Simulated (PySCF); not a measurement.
# C6H8F2O: runs on many settings

Which settings matter for C6H8F2O (`C=C[C@@]1(F)CC[C@@H](F)O1`), and how do bad ones show?

The runs use PySCF 2.14.0, with density-fitted response routines of our own; the level of theory stands in each step. All values are computed, except where a source is named. Atoms count from 0, in the outputs and in this text.

## Step 1: Starting geometry

17 atoms, charge 0, multiplicity 1; geometry from: GFN2-xTB.

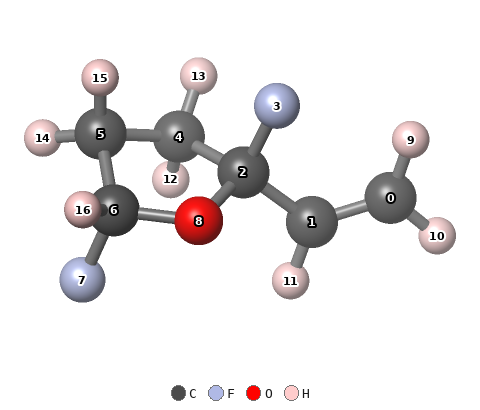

As it starts; carbon dark grey, fluorine light blue, oxygen red, hydrogen pink, atoms numbered.

## Step 2: Nuclear shieldings: PBE0/pcSseg-1

What the job is given:

```
{"job": {"kind": "nmr", "xc": "PBE0", "basis": "pcSseg-1"}, "charge": 0, "multiplicity": 1}
C      1.074789     2.677038     0.489683
C      0.980511     1.457208    -0.001641
C      0.201544     0.345622     0.636332
F     -0.195616     0.716287     1.916498
C     -1.058079    -0.081333    -0.137145
C     -1.172835    -1.553677     0.253173
C      0.301064    -1.933221     0.372609
F      0.772843    -2.302319    -0.877305
O      0.988782    -0.807011     0.782616
H      0.591269     2.951037     1.411881
H      1.642847     3.440462    -0.011742
H      1.470974     1.157778    -0.916133
H     -0.885616     0.028953    -1.207268
H     -1.912736     0.519523     0.161595
H     -1.679170    -2.164824    -0.489313
H     -1.657894    -1.663310     1.222145
H      0.530325    -2.776184     1.033568
```

Level: GIAO PBE0/pcSseg-1 NMR shielding, non-relativistic, gas phase.

The run is started by

```console
OMP_NUM_THREADS=1 python probes_run.py task.json out
```

The driver reads the jobs from task.json and runs them one after another.

Output:

```text
coarse grid: 14736 points
cycle   1  E = -507.5381851747  dE =  1.370e+00  |g| = 8.797e-01  |ddm| = 3.635e+00
cycle   2  E = -507.4289164617  dE =  1.093e-01  |g| = 1.232e+00  |ddm| = 1.306e+00
cycle   3  E = -507.6723345522  dE = -2.434e-01  |g| = 9.624e-02  |ddm| = 8.007e-01
cycle   4  E = -507.6739461489  dE = -1.612e-03  |g| = 4.807e-02  |ddm| = 1.078e-01
cycle   5  E = -507.6744483755  dE = -5.022e-04  |g| = 1.507e-02  |ddm| = 4.457e-02
cycle   6  E = -507.6744976759  dE = -4.930e-05  |g| = 3.858e-03  |ddm| = 1.292e-02
cycle   7  E = -507.6745009804  dE = -3.304e-06  |g| = 6.688e-04  |ddm| = 3.399e-03
final grid: 144640 points
cycle   8  E = -507.7533473179  dE = -5.090e-05  |g| = 1.235e-02  |ddm| = 3.523e-02
cycle   9  E = -507.7533197239  dE =  2.759e-05  |g| = 1.778e-02  |ddm| = 1.946e-02
cycle  10  E = -507.7533762490  dE = -5.653e-05  |g| = 1.181e-03  |ddm| = 1.169e-02
cycle  11  E = -507.7533765406  dE = -2.916e-07  |g| = 3.237e-04  |ddm| = 1.093e-03
cycle  12  E = -507.7533765561  dE = -1.552e-08  |g| = 1.442e-04  |ddm| = 2.964e-04
cycle  13  E = -507.7533765592  dE = -3.145e-09  |g| = 2.183e-05  |ddm| = 1.005e-04
cycle  14  E = -507.7533765593  dE = -8.913e-11  |g| = 3.978e-06  |ddm| = 2.222e-05
converged SCF energy = -507.7533765593

GIAO shielding tensors (ppm)
atom      isotropic    diamagn.    paramagn.     s11        s22        s33       span
  0 C       61.948     252.198    -190.249    -55.074     65.122    175.798    230.872
  1 C       41.708     256.228    -214.520    -73.040     62.359    135.804    208.844
  2 C       60.923     243.594    -182.671     44.601     58.940     79.226     34.625
  3 F      307.547     476.655    -169.108    204.289    341.647    376.704    172.416
  4 C      147.969     250.371    -102.402    125.104    142.533    176.270     51.165
  5 C      151.570     252.214    -100.644    130.445    149.809    174.457     44.012
  6 C       68.054     238.483    -170.429     44.773     71.443     87.947     43.174
  7 F      304.824     475.389    -170.565    191.547    327.273    395.651    204.103
  8 O      153.739     400.027    -246.287    124.418    146.688    190.112     65.695
  9 H       25.670      30.855      -5.185     21.859     24.301     30.850      8.990
 10 H       25.987      28.119      -2.132     23.025     25.285     29.650      6.625
 11 H       25.591      31.629      -6.038     23.491     23.983     29.299      5.808
 12 H       29.527      31.897      -2.370     25.686     28.216     34.679      8.993
 13 H       29.626      31.286      -1.660     26.003     27.760     35.117      9.114
 14 H       29.570      29.567       0.003     25.995     26.585     36.131     10.136
 15 H       29.414      30.359      -0.945     25.301     27.276     35.664     10.363
 16 H       25.428      27.319      -1.891     21.767     24.660     29.856      8.089
```

It took 27 s on 1 thread of Arm Neoverse V2, shared host; peak memory 0.86 GiB.

Shifts follow as δ = σ(reference) − σ, with reference shieldings (ppm) from runs at the same level and on the same kind of geometry: 1H TMS 31.72, 13C TMS 186.9, 19F CFCl3 170.9, 17O H2O 336.1. The references are single molecules in the gas phase, so shifts against H2O, NH3, PH3, H3PO4 or CFCl3 are not on the usual liquid scales and can be off by tens of ppm.

| atoms | environment | σ (ppm) | δ (ppm) | δ scaled to CDCl3 |
| --- | --- | --- | --- | --- |
| C1 | alkene CH | 41.7 | 145.2 | 139.8 |
| C2 | allylic fully substituted sp3 carbon bonded to F and O | 60.9 | 126.0 | 121.1 |
| C0 | terminal =CH2 carbon | 61.9 | 125.0 | 120.1 |
| C6 | sp3 CH bonded to F and O | 68.1 | 118.9 | 114.1 |
| C4 | sp3 CH2 in a ring | 148.0 | 39.0 | 36.1 |
| C5 | sp3 CH2 in a ring | 151.6 | 35.4 | 32.6 |
| H16 | hydrogen on an sp3 CH bonded to F and O | 25.43 | 6.29 | 6.03 |
| H11 | hydrogen on an alkene CH | 25.59 | 6.13 | 5.88 |
| H9 | hydrogen on a terminal =CH2 carbon | 25.67 | 6.05 | 5.81 |
| H10 | hydrogen on a terminal =CH2 carbon | 25.99 | 5.73 | 5.51 |
| H15 | hydrogen on an sp3 CH2 in a ring | 29.41 | 2.30 | 2.28 |
| H12 | hydrogen on an sp3 CH2 in a ring | 29.53 | 2.19 | 2.17 |
| H14 | hydrogen on an sp3 CH2 in a ring | 29.57 | 2.15 | 2.13 |
| H13 | hydrogen on an sp3 CH2 in a ring | 29.63 | 2.09 | 2.08 |
| F7 | fluorine on an sp3 carbon | 304.8 | -133.9 | – |
| F3 | fluorine on an sp3 carbon | 307.5 | -136.6 | – |
| O8 | ether oxygen | 153.7 | 182.3 | – |

The scaled column applies a straight-line fit of computed shieldings to shifts measured in CDCl3; 19F shifts take a fit of their own (root-mean-square error 0.16 ppm for H, 1.9 ppm for C).

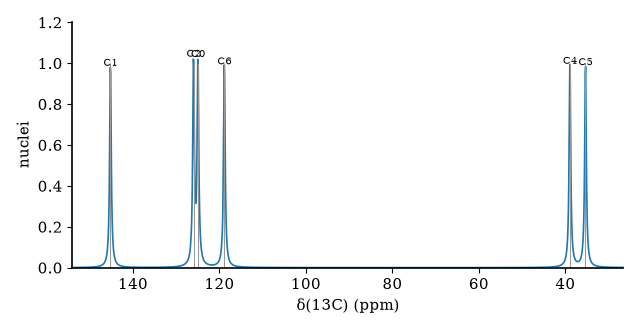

13C lines at the computed shifts, without couplings. Lines are broadened to a width of 0.44 ppm (Lorentzian).

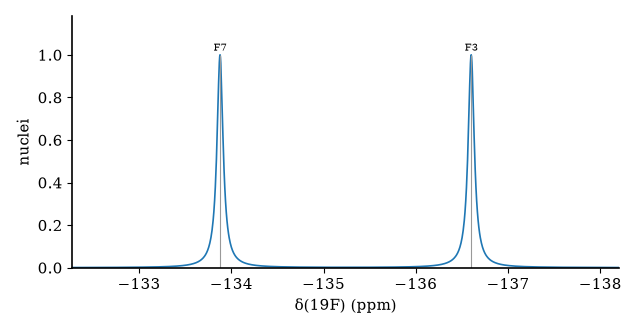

19F lines at the computed shifts, without couplings. Lines are broadened to a width of 0.08 ppm (Lorentzian).

Charges from the same density, by scheme (e):

| atoms | Mulliken | IAO | Hirshfeld | ESP fit |
| --- | --- | --- | --- | --- |
| C0 | -0.10 | -0.30 | -0.09 | -0.32 |
| C1 | -0.20 | -0.17 | -0.06 | -0.36 |
| C2 | 0.38 | 0.47 | 0.17 | 0.59 |
| F3 | -0.32 | -0.33 | -0.11 | -0.25 |
| C4 | -0.20 | -0.29 | -0.09 | -0.20 |
| C5 | -0.26 | -0.30 | -0.08 | -0.22 |
| C6 | 0.45 | 0.35 | 0.13 | 0.24 |
| F7 | -0.34 | -0.34 | -0.13 | -0.23 |
| O8 | -0.47 | -0.37 | -0.14 | -0.35 |

Hirshfeld charges:

C0 -0.09; C1 -0.06; C2 0.17; F3 -0.11; C4 -0.09; C5 -0.08; C6 0.13; F7 -0.13; O8 -0.14; H9 0.05; H10 0.05; H11 0.05; H12 0.05; H13 0.05; H14 0.05; H15 0.05; H16 0.05

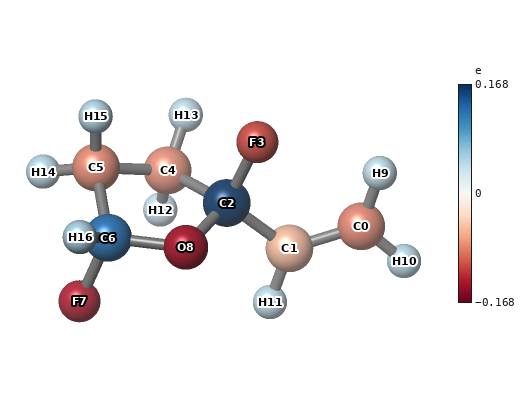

Hirshfeld charges, as colours on the atoms.

Mayer bond orders: C0–C1 1.98, C1–C2 0.98, C2–F3 0.92, C2–C4 1.00, C4–C5 1.02, C5–C6 1.02, C6–F7 0.90, C6–O8 1.00, O8–C2 0.92.

Ring of atoms C2, C4, C5, C6, O8: NICS(0) -6.3, NICS(1) -3.4, NICS(1)zz -4.3 ppm (means of both faces). The ring holds saturated atoms, so no π current runs round it: these values come from its σ bonds, any local π bonds and neighbouring rings, and say nothing of aromaticity.

## Step 3: Ultraviolet spectrum: PBE0/def2-SVPD

Settings changed since step 2:

```diff
@@ -1,2 +1,2 @@
-{"job": {"kind": "nmr", "xc": "PBE0", "basis": "pcSseg-1"}, "charge": 0, "multiplicity": 1}
+{"job": {"kind": "uv", "xc": "PBE0", "basis": "def2-SVPD", "nstates": 6, "ntriplets": 2}, "charge": 0, "multiplicity": 1}
 C      1.074789     2.677038     0.489683
```

Method: TDDFT PBE0/def2-SVPD, vertical, gas phase, core orbitals frozen in the response.

Output:

```text
coarse grid: 14736 points
cycle   1  E = -507.2536727464  dE =  1.290e+00  |g| = 8.254e-01  |ddm| = 6.762e+00
cycle   2  E = -507.1491764227  dE =  1.045e-01  |g| = 1.158e+00  |ddm| = 2.681e+00
cycle   3  E = -507.3794969197  dE = -2.303e-01  |g| = 9.444e-02  |ddm| = 1.596e+00
cycle   4  E = -507.3811061508  dE = -1.609e-03  |g| = 4.288e-02  |ddm| = 2.312e-01
cycle   5  E = -507.3815133660  dE = -4.072e-04  |g| = 1.421e-02  |ddm| = 9.368e-02
cycle   6  E = -507.3815584541  dE = -4.509e-05  |g| = 3.870e-03  |ddm| = 3.058e-02
cycle   7  E = -507.3815619593  dE = -3.505e-06  |g| = 5.784e-04  |ddm| = 8.275e-03
final grid: 144640 points
cycle   8  E = -507.4600266863  dE = -5.092e-05  |g| = 1.187e-02  |ddm| = 1.945e-01
cycle   9  E = -507.4599999480  dE =  2.674e-05  |g| = 1.707e-02  |ddm| = 4.069e-02
cycle  10  E = -507.4600546341  dE = -5.469e-05  |g| = 1.111e-03  |ddm| = 2.316e-02
cycle  11  E = -507.4600549080  dE = -2.740e-07  |g| = 2.903e-04  |ddm| = 2.396e-03
cycle  12  E = -507.4600549215  dE = -1.345e-08  |g| = 1.381e-04  |ddm| = 5.645e-04
cycle  13  E = -507.4600549248  dE = -3.313e-09  |g| = 2.452e-05  |ddm| = 1.929e-04
cycle  14  E = -507.4600549249  dE = -1.153e-10  |g| = 4.273e-06  |ddm| = 6.601e-05
converged SCF energy = -507.4600549249

Static polarisability (au): isotropic 74.393, principal 62.533 66.071 94.574

Singlet excitations
state   eV       nm        f      main configurations
  1   7.5442    164.3   0.38103   H->L 0.77, H->L+1 0.10
  2   7.6644    161.8   0.02226   H-1->L 0.80
  3   7.7138    160.7   0.10092   H->L+1 0.61, H->L+2 0.17
  4   8.2498    150.3   0.00731   H->L+2 0.63, H->L+1 0.22
  5   8.2986    149.4   0.05181   H-3->L 0.35, H-2->L 0.33, H-1->L 0.09
  6   8.4218    147.2   0.00438   H-2->L 0.58, H-3->L 0.29

Triplet excitations (Tamm-Dancoff, eV): 4.4563 7.2602
```

It took 53 s on 1 thread of Arm Neoverse V2, shared host; peak memory 1 GiB.

Frontier orbitals and where they lie:

```
orbital     eV                       atoms
 HOMO−3  -9.83   F3 19 %, O8 16 %, F7 14 %
 HOMO−2  -9.57   F7 21 %, O8 20 %, C5 15 %
 HOMO−1  -9.33    O8 46 %, F3 12 %, C2 8 %
   HOMO  -8.09    C0 37 %, C1 36 %, C2 4 %
   LUMO  -0.20   C0 37 %, C1 33 %, H10 6 %
 LUMO+1   0.69    C5 13 %, C4 12 %, C6 8 %
 LUMO+2   1.15  C0 15 %, H15 11 %, H10 8 %
```

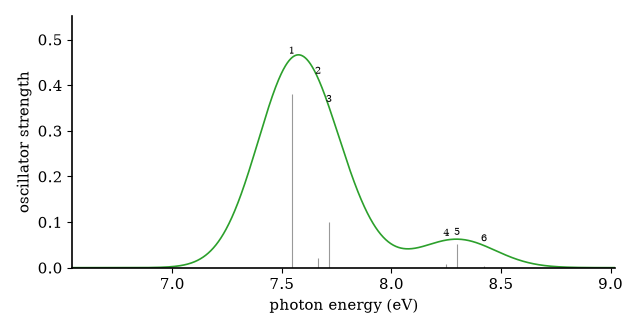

Absorption spectrum from the 6 singlet states computed; above the last one it falls off for lack of states. Lines are broadened to a width of 0.40 eV (Gaussian).

Ground-state properties from the same run:

```
           property  computed
  dipole moment (D)      2.05
polarisability (Å³)     11.02
 HOMO–LUMO gap (eV)      7.89
      −ε(HOMO) (eV)      8.09
```

(Part 1 of 3 ends here.)
